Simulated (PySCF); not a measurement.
Geometry relaxation of Si3NH7O2

Si3NH7O2, computed with PBE0-D3(BJ)/def2-SVP geometry optimisation, gas phase (PySCF 2.14.0).

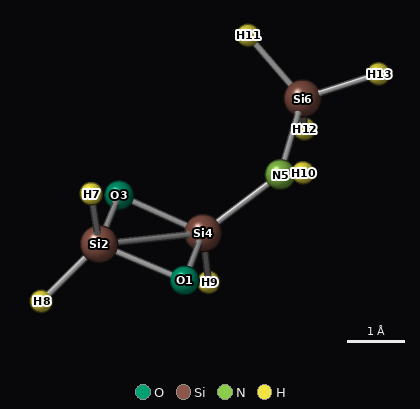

**Figure 1.** The starting structure (ball-and-stick view, seen at a tilt; atoms are numbered from 1 in the order of the input).

Input file
```
{"job": {"xc": "PBE0", "basis": "def2-SVP", "d3": "d3bj", "grid": 2, "kind": "geom", "shake": 0.01}, "charge": 0, "multiplicity": 1}
O     -0.251826     1.516532    -1.403372
Si     1.377073     1.519749    -1.549209
O      1.356483    -0.028107    -0.944197
Si    -0.257374    -0.026627    -0.836159
N     -0.952969    -0.100378     0.726068
Si    -0.758202    -1.414792     1.832631
H      2.005638     2.438355    -0.612726
H      1.777790     1.513631    -2.944889
H     -0.840688    -0.948241    -1.775203
H     -1.215660     0.790909     1.143371
H      0.608083    -1.563520     2.341514
H     -1.145357    -2.611833     1.098071
H     -1.692782    -1.103049     2.931505
```

The first line tells a small driver script what to run in PySCF; the rest is the geometry in Å.

Run as:
```bash
OMP_NUM_THREADS=1 python <driver script> task.json out
```

Log
```
step   0  E = -1077.03611417  max force = 0.056398
step   1  E = -1077.05090567  max force = 0.010652
step   2  E = -1077.05158121  max force = 0.006799
step   3  E = -1077.05215976  max force = 0.003138
step   4  E = -1077.05266901  max force = 0.004732
step   5  E = -1077.05347995  max force = 0.010803
step   6  E = -1077.05404621  max force = 0.010268
step   7  E = -1077.05481997  max force = 0.004504
step   8  E = -1077.05508736  max force = 0.004066
step   9  E = -1077.05536582  max force = 0.002995
step  10  E = -1077.05552465  max force = 0.003224
step  11  E = -1077.05558806  max force = 0.001809
step  12  E = -1077.05560901  max force = 0.001065
step  13  E = -1077.05561723  max force = 0.000694
step  14  E = -1077.05561916  max force = 0.000242
optimisation converged
```

Trajectory as extended XYZ (Å, eV, eV/Å), 15 frames, from step=0 to step=14
```
13
Properties=species:S:1:pos:R:3:forces:R:3 step=0 energy=-29307.64546
O    -0.2518    1.5165   -1.4034   -2.2319   2.0654  -0.5343
Si    1.3771    1.5197   -1.5492    0.7792   0.0811  -0.0698
O     1.3565   -0.0281   -0.9442    2.9001  -1.5210   0.4101
Si   -0.2574   -0.0266   -0.8362   -2.0300  -0.4150   0.8476
N    -0.9530   -0.1004    0.7261    0.0661   0.2429  -0.2616
Si   -0.7582   -1.4148    1.8326   -0.4464   0.4200   0.1372
H     2.0056    2.4384   -0.6127    0.5082   0.5724   0.0827
H     1.7778    1.5136   -2.9449    0.4949   0.3449  -0.5610
H    -0.8407   -0.9482   -1.7752   -0.4286  -0.7673  -0.3479
H    -1.2157    0.7909    1.1434    0.1351  -0.0043  -0.1518
H     0.6081   -1.5635    2.3415    0.4987  -0.1167   0.2652
H    -1.1454   -2.6118    1.0981   -0.1098  -0.7337  -0.2017
H    -1.6928   -1.1031    2.9315   -0.1356  -0.1688   0.3852
13
Properties=species:S:1:pos:R:3:forces:R:3 step=1 energy=-29308.04796
O    -0.2828    1.5785   -1.4185   -0.2447   0.2697  -0.0182
Si    1.3979    1.5566   -1.5790    0.1385  -0.0804   0.0058
O     1.4183   -0.0260   -0.9853    0.4141  -0.1549   0.0144
Si   -0.2599   -0.0152   -0.8605   -0.5478  -0.0861   0.1635
N    -0.9384   -0.1387    0.7109    0.0696   0.0004   0.0455
Si   -0.8128   -1.4420    1.8735   -0.0790   0.0480  -0.1011
H     2.0906    2.5161   -0.6863    0.0655   0.1124  -0.0490
H     1.8421    1.6301   -2.9902    0.0940   0.1342  -0.0492
H    -0.8832   -0.9748   -1.7861   -0.0127  -0.2054  -0.0436
H    -1.1822    0.7635    1.1139    0.0795   0.0639  -0.0135
H     0.5632   -1.6058    2.4249    0.0529  -0.0056   0.0543
H    -1.1941   -2.7096    1.1937   -0.0041  -0.0978  -0.0222
H    -1.7486   -1.1503    2.9963   -0.0256   0.0016   0.0134
13
Properties=species:S:1:pos:R:3:forces:R:3 step=2 energy=-29308.06634
O    -0.2894    1.5835   -1.4147   -0.0951   0.0470   0.0273
Si    1.3956    1.5663   -1.5870    0.1172  -0.0802  -0.0085
O     1.4302   -0.0225   -0.9993    0.1858   0.0368  -0.0451
Si   -0.2559   -0.0182   -0.8617   -0.3496  -0.1086   0.0119
N    -0.9157   -0.1464    0.7153    0.0357   0.0509   0.0479
Si   -0.8244   -1.4511    1.8795   -0.0594  -0.0261  -0.0673
H     2.0953    2.5405   -0.7091    0.0072   0.0323  -0.0363
H     1.8380    1.6649   -3.0018    0.0350   0.0745   0.0129
H    -0.8774   -0.9985   -1.7806    0.0483  -0.0600   0.0420
H    -1.1406    0.7622    1.1166    0.0741   0.0284   0.0106
H     0.5423   -1.6351    2.4575   -0.0061   0.0104   0.0125
H    -1.2158   -2.7235    1.2034    0.0166   0.0019  -0.0018
H    -1.7720   -1.1396    2.9891   -0.0096  -0.0071  -0.0063
13
Properties=species:S:1:pos:R:3:forces:R:3 step=3 energy=-29308.08208
O    -0.2999    1.5759   -1.4151    0.0525  -0.1369   0.0257
Si    1.3907    1.5751   -1.6015    0.0084  -0.0749   0.0053
O     1.4480   -0.0124   -1.0075   -0.0558   0.1614  -0.0776
Si   -0.2488   -0.0268   -0.8508   -0.0116   0.0222  -0.0951
N    -0.8847   -0.1372    0.7347    0.0036   0.0873   0.0084
Si   -0.8432   -1.4602    1.8783   -0.0651  -0.0579   0.0222
H     2.0861    2.5786   -0.7499   -0.0328  -0.0323   0.0149
H     1.8335    1.7001   -3.0167   -0.0239  -0.0088   0.0282
H    -0.8553   -1.0475   -1.7409    0.0538   0.0260   0.0690
H    -1.0701    0.7801    1.1390    0.0776  -0.0319   0.0255
H     0.5071   -1.6805    2.4856   -0.0284   0.0178  -0.0096
H    -1.2457   -2.7186    1.1786    0.0242   0.0484  -0.0070
H    -1.8073   -1.1441    2.9733   -0.0025  -0.0203  -0.0098
13
Properties=species:S:1:pos:R:3:forces:R:3 step=4 energy=-29308.09594
O    -0.3110    1.5602   -1.4172    0.1247  -0.2070   0.0051
Si    1.3813    1.5906   -1.6281   -0.0816  -0.0230   0.0180
O     1.4769    0.0104   -1.0266   -0.2097   0.1717  -0.0562
Si   -0.2259   -0.0360   -0.8352    0.2433   0.0857  -0.1149
N    -0.8309   -0.1299    0.7620   -0.0049   0.0965  -0.0202
Si   -0.8730   -1.4710    1.8830   -0.0625  -0.0756   0.0239
H     2.0618    2.6244   -0.7993   -0.0419  -0.0641   0.0523
H     1.8109    1.7392   -3.0458   -0.0560  -0.0700   0.0204
H    -0.8131   -1.1020   -1.6838    0.0265   0.0600   0.0517
H    -0.9616    0.7930    1.1744    0.0675  -0.0304   0.0485
H     0.4473   -1.7465    2.5326   -0.0290   0.0242  -0.0104
H    -1.2874   -2.6999    1.1394    0.0227   0.0493  -0.0033
H    -1.8652   -1.1501    2.9517    0.0010  -0.0173  -0.0148
13
Properties=species:S:1:pos:R:3:forces:R:3 step=5 energy=-29308.11801
O    -0.3351    1.5120   -1.4192    0.2104  -0.2062  -0.0685
Si    1.3518    1.6217   -1.6888   -0.2364   0.1353   0.0239
O     1.5436    0.0699   -1.0593   -0.3855   0.0560   0.0587
Si   -0.1590   -0.0537   -0.7842    0.5555   0.1784  -0.1510
N    -0.7001   -0.1068    0.8349    0.0311   0.0634  -0.0575
Si   -0.9400   -1.4873    1.8794   -0.0574  -0.0673   0.0427
H     1.9869    2.7194   -0.9060   -0.0260  -0.0935   0.0881
H     1.7358    1.7941   -3.1170   -0.0752  -0.1511   0.0048
H    -0.6995   -1.2137   -1.5316   -0.0404   0.0921   0.0016
H    -0.7036    0.8117    1.2764    0.0302  -0.0593   0.0649
H     0.2940   -1.8900    2.6243   -0.0194   0.0281  -0.0061
H    -1.3630   -2.6352    1.0214    0.0160   0.0397   0.0094
H    -2.0015   -1.1595    2.8768   -0.0028  -0.0156  -0.0109
13
Properties=species:S:1:pos:R:3:forces:R:3 step=6 energy=-29308.13342
O    -0.3458    1.4836   -1.4176    0.1562  -0.0901  -0.0989
Si    1.3292    1.6427   -1.7228   -0.2543   0.1962   0.0127
O     1.5798    0.1092   -1.0812   -0.3360  -0.0608   0.1400
Si   -0.1102   -0.0593   -0.7583    0.5280   0.0938  -0.0987
N    -0.6160   -0.1091    0.8722    0.0584   0.0301  -0.0344
Si   -0.9766   -1.4932    1.8784   -0.0317  -0.0367  -0.0071
H     1.9395    2.7622   -0.9528    0.0010  -0.0658   0.0615
H     1.6744    1.8101   -3.1599   -0.0475  -0.1336  -0.0072
H    -0.6320   -1.2528   -1.4599   -0.0743   0.0683  -0.0413
H    -0.5539    0.7943    1.3382    0.0101  -0.0268   0.0651
H     0.1960   -1.9602    2.6806   -0.0053   0.0233   0.0061
H    -1.3951   -2.5981    0.9668    0.0015   0.0062   0.0119
H    -2.0790   -1.1470    2.8236   -0.0060  -0.0042  -0.0096
13
Properties=species:S:1:pos:R:3:forces:R:3 step=7 energy=-29308.15447
O    -0.3574    1.4470   -1.4177   -0.0467   0.1477  -0.1082
Si    1.2930    1.6694   -1.7620   -0.1526   0.1914  -0.0304
O     1.6193    0.1650   -1.0919   -0.0641  -0.1714   0.1950
Si   -0.0407   -0.0576   -0.7228    0.2316  -0.1459   0.0630
N    -0.5051   -0.1163    0.9209    0.0556  -0.0282  -0.0012
Si   -1.0154   -1.4972    1.8684    0.0007   0.0363  -0.0485
H     1.8794    2.8071   -1.0045    0.0357   0.0160  -0.0202
H     1.5839    1.7889   -3.2128    0.0225  -0.0333  -0.0232
H    -0.5571   -1.2723   -1.3844   -0.0836   0.0088  -0.0709
H    -0.3737    0.7542    1.4318    0.0119   0.0095   0.0206
H     0.0696   -2.0274    2.7477    0.0134   0.0012   0.0224
H    -1.4140   -2.5565    0.9000   -0.0112  -0.0348  -0.0001
H    -2.1714   -1.1217    2.7346   -0.0131   0.0028   0.0017
13
Properties=species:S:1:pos:R:3:forces:R:3 step=8 energy=-29308.16175
O    -0.3601    1.4427   -1.4209   -0.0789   0.1586  -0.0612
Si    1.2833    1.6789   -1.7689   -0.0633   0.1123  -0.0499
O     1.6278    0.1826   -1.0796    0.0467  -0.0975   0.1339
Si   -0.0220   -0.0539   -0.7149    0.0337  -0.2091   0.0998
N    -0.4772   -0.1238    0.9310    0.0309  -0.0295   0.0145
Si   -1.0245   -1.4999    1.8651    0.0032   0.0399  -0.0411
H     1.8715    2.8233   -1.0240    0.0277   0.0334  -0.0384
H     1.5660    1.7663   -3.2235    0.0387   0.0069  -0.0176
H    -0.5501   -1.2614   -1.3819   -0.0548  -0.0015  -0.0512
H    -0.3311    0.7352    1.4573    0.0229   0.0170  -0.0010
H     0.0375   -2.0368    2.7684    0.0090  -0.0034   0.0174
H    -1.4160   -2.5572    0.8917   -0.0059  -0.0285  -0.0060
H    -2.1949   -1.1134    2.7076   -0.0099   0.0014   0.0008
13
Properties=species:S:1:pos:R:3:forces:R:3 step=9 energy=-29308.16932
O    -0.3698    1.4266   -1.4147   -0.0433   0.0887  -0.0064
Si    1.2602    1.6956   -1.7847    0.0127  -0.0031  -0.0508
O     1.6510    0.2186   -1.0612    0.1054   0.0278   0.0370
Si    0.0167   -0.0566   -0.6908   -0.1253  -0.1540   0.0577
N    -0.4072   -0.1398    0.9614    0.0130  -0.0364   0.0352
Si   -1.0504   -1.5007    1.8544   -0.0089   0.0176   0.0151
H     1.8452    2.8673   -1.0798    0.0022   0.0243  -0.0337
H     1.5273    1.7416   -3.2451    0.0351   0.0240   0.0004
H    -0.5212   -1.2649   -1.3538   -0.0088   0.0185  -0.0221
H    -0.2106    0.6935    1.5131    0.0207   0.0007  -0.0288
H    -0.0517   -2.0726    2.8087   -0.0005   0.0005  -0.0009
H    -1.4298   -2.5423    0.8580    0.0031  -0.0026  -0.0004
H    -2.2493   -1.0837    2.6419   -0.0054  -0.0061  -0.0023
13
Properties=species:S:1:pos:R:3:forces:R:3 step=10 energy=-29308.17365
O    -0.3782    1.4139   -1.4025    0.0019   0.0064   0.0264
Si    1.2394    1.7142   -1.7959    0.0430  -0.0728  -0.0239
O     1.6721    0.2498   -1.0593    0.0791   0.0859  -0.0198
Si    0.0493   -0.0668   -0.6818   -0.1658  -0.0653   0.0234
N    -0.3392   -0.1777    0.9772    0.0152  -0.0156   0.0491
Si   -1.0777   -1.4990    1.8554   -0.0101  -0.0059   0.0018
H     1.8178    2.9063   -1.1200   -0.0151   0.0120  -0.0111
H     1.4947    1.7467   -3.2595    0.0171   0.0153   0.0068
H    -0.4944   -1.2692   -1.3518    0.0133   0.0180  -0.0145
H    -0.0821    0.6286    1.5437    0.0185   0.0128  -0.0217
H    -0.1379   -2.1016    2.8501    0.0004   0.0084  -0.0089
H    -1.4664   -2.5327    0.8543    0.0026   0.0038  -0.0019
H    -2.2872   -1.0299    2.5973    0.0001  -0.0031  -0.0058
13
Properties=species:S:1:pos:R:3:forces:R:3 step=11 energy=-29308.17537
O    -0.3862    1.3979   -1.3895    0.0192  -0.0390   0.0184
Si    1.2213    1.7228   -1.8033    0.0386  -0.0714   0.0042
O     1.6877    0.2725   -1.0572    0.0247   0.0628  -0.0261
Si    0.0723   -0.0770   -0.6688   -0.0930   0.0443  -0.0131
N    -0.2840   -0.2012    0.9961    0.0156  -0.0159   0.0231
Si   -1.0981   -1.4929    1.8503   -0.0078  -0.0095   0.0224
H     1.7865    2.9333   -1.1487   -0.0186   0.0020   0.0043
H     1.4680    1.7496   -3.2688    0.0015  -0.0010   0.0064
H    -0.4677   -1.2815   -1.3378    0.0145   0.0194  -0.0115
H     0.0227    0.5817    1.5710    0.0033  -0.0020  -0.0189
H    -0.2069   -2.1231    2.8718    0.0005   0.0056  -0.0070
H    -1.4909   -2.5126    0.8362    0.0021   0.0089   0.0021
H    -2.3144   -0.9869    2.5559   -0.0008  -0.0043  -0.0044
13
Properties=species:S:1:pos:R:3:forces:R:3 step=12 energy=-29308.17594
O    -0.3861    1.3983   -1.3915    0.0116  -0.0397   0.0121
Si    1.2226    1.7221   -1.8025    0.0297  -0.0413   0.0102
O     1.6871    0.2734   -1.0554    0.0027   0.0295  -0.0155
Si    0.0689   -0.0779   -0.6723   -0.0464   0.0548  -0.0057
N    -0.2843   -0.2065    0.9933    0.0102  -0.0032  -0.0002
Si   -1.0998   -1.4928    1.8546    0.0025  -0.0045   0.0017
H     1.7829    2.9345   -1.1471   -0.0132   0.0018   0.0063
H     1.4751    1.7506   -3.2669   -0.0040  -0.0057   0.0015
H    -0.4693   -1.2780   -1.3490    0.0061   0.0039  -0.0065
H     0.0294    0.5765    1.5642    0.0024  -0.0002  -0.0019
H    -0.2049   -2.1212    2.8733   -0.0006   0.0018   0.0002
H    -1.4982   -2.5135    0.8441    0.0005   0.0037  -0.0006
H    -2.3131   -0.9830    2.5624   -0.0012  -0.0008  -0.0016
13
Properties=species:S:1:pos:R:3:forces:R:3 step=13 energy=-29308.17617
O    -0.3859    1.3970   -1.3947   -0.0036  -0.0219   0.0023
Si    1.2245    1.7189   -1.8027    0.0195  -0.0034   0.0069
O     1.6865    0.2739   -1.0511   -0.0051  -0.0010  -0.0011
Si    0.0658   -0.0765   -0.6716   -0.0035   0.0357  -0.0045
N    -0.2856   -0.2046    0.9944    0.0012  -0.0010  -0.0102
Si   -1.1002   -1.4916    1.8554    0.0047  -0.0002  -0.0024
H     1.7780    2.9345   -1.1476   -0.0053   0.0018   0.0019
H     1.4813    1.7442   -3.2662   -0.0044  -0.0049  -0.0013
H    -0.4692   -1.2765   -1.3504   -0.0012  -0.0035  -0.0010
H     0.0309    0.5785    1.5634    0.0004  -0.0021   0.0060
H    -0.2037   -2.1206    2.8722   -0.0013   0.0002   0.0029
H    -1.4982   -2.5103    0.8427   -0.0004  -0.0007  -0.0001
H    -2.3140   -0.9844    2.5638   -0.0011   0.0009   0.0007
13
Properties=species:S:1:pos:R:3:forces:R:3 step=14 energy=-29308.17622
O    -0.3854    1.3956   -1.3969   -0.0078  -0.0075  -0.0003
Si    1.2254    1.7176   -1.8034    0.0124   0.0073   0.0025
O     1.6872    0.2750   -1.0483   -0.0015  -0.0059   0.0027
Si    0.0660   -0.0753   -0.6706    0.0028   0.0106  -0.0027
N    -0.2843   -0.2043    0.9954   -0.0016   0.0021  -0.0061
Si   -1.1016   -1.4906    1.8551    0.0019   0.0005  -0.0030
H     1.7752    2.9357   -1.1498   -0.0013   0.0012  -0.0008
H     1.4834    1.7392   -3.2668   -0.0021  -0.0020  -0.0011
H    -0.4679   -1.2758   -1.3495   -0.0017  -0.0038   0.0012
H     0.0348    0.5770    1.5655    0.0003  -0.0023   0.0044
H    -0.2074   -2.1206    2.8733   -0.0004   0.0006   0.0019
H    -1.4992   -2.5083    0.8414   -0.0002  -0.0017   0.0005
H    -2.3161   -0.9826    2.5618   -0.0007   0.0010   0.0008
```

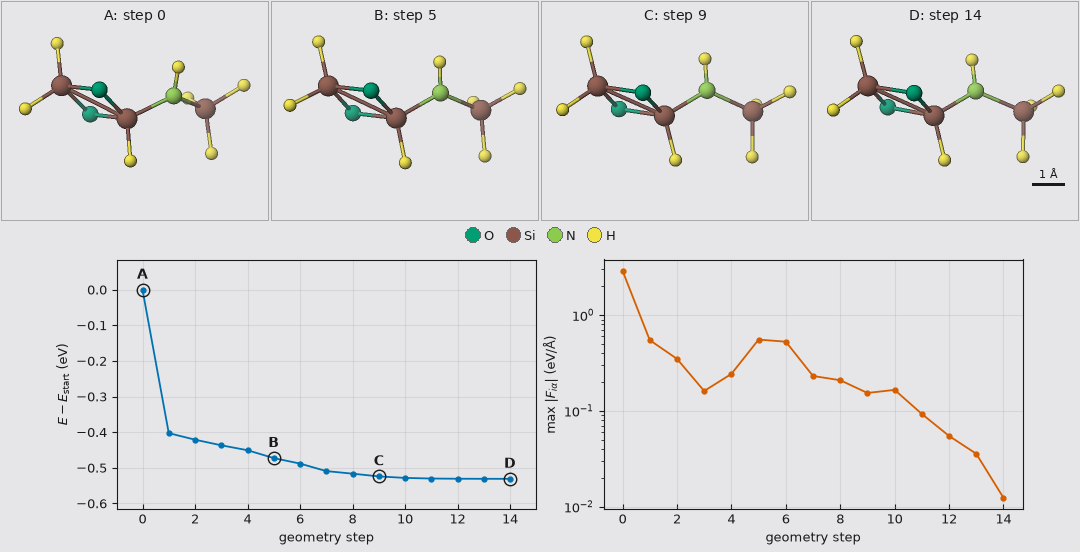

**Figure 2.** Frames of the relaxation (ball-and-stick view, seen at a tilt) above the curves, on which the letters mark them (steps are counted from 0).

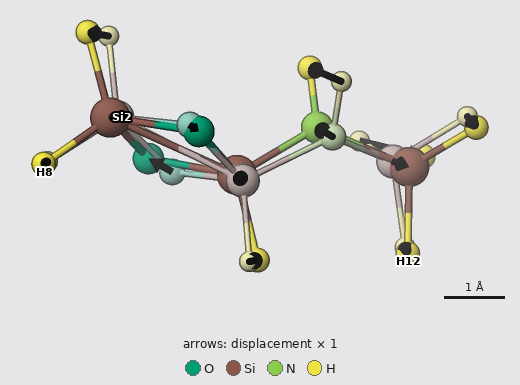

**Figure 3.** Start (faint) and end (solid) with the displacements as black arrows, at true length (ball-and-stick view, seen at a tilt). The two geometries are laid on each other by the best rigid fit. The atom that moves furthest after the best rigid fit is H10 (1.35 Å). By element the largest moves are H 1.35 Å, N 0.74 Å, O 0.46 Å, Si 0.37 Å. Among the contacts that change: O3–Si4 1.617 → 1.701 Å, O1–Si4 1.644 → 1.701 Å, O1–Si2 1.635 → 1.692 Å, Si2–Si4 2.360 → 2.417 Å. Among the angles that change: H7–Si2–H8 120.1° → 110.9°, N5–Si6–H13 104.2° → 111.2°, N5–Si4–H9 113.8° → 108.2°. The energy falls by 0.531 eV in 14 geometry steps. The largest force component goes from 2.9 to 0.012 eV/Å. (Atoms are counted from 1 in the order of the input.)

Results in brief

| quantity | value |
| --- | --- |
| outcome | converged |
| total energy | −1077.055619 hartree |
| dipole moment | 0.98 D |
| point group | Cs |
| hardware | 1 CPU thread, shared host |
| wall time | 83 s |
| peak memory | 0.75 GiB |

Hardware used: one thread of AMD EPYC 9R45. The machine was shared with other jobs.
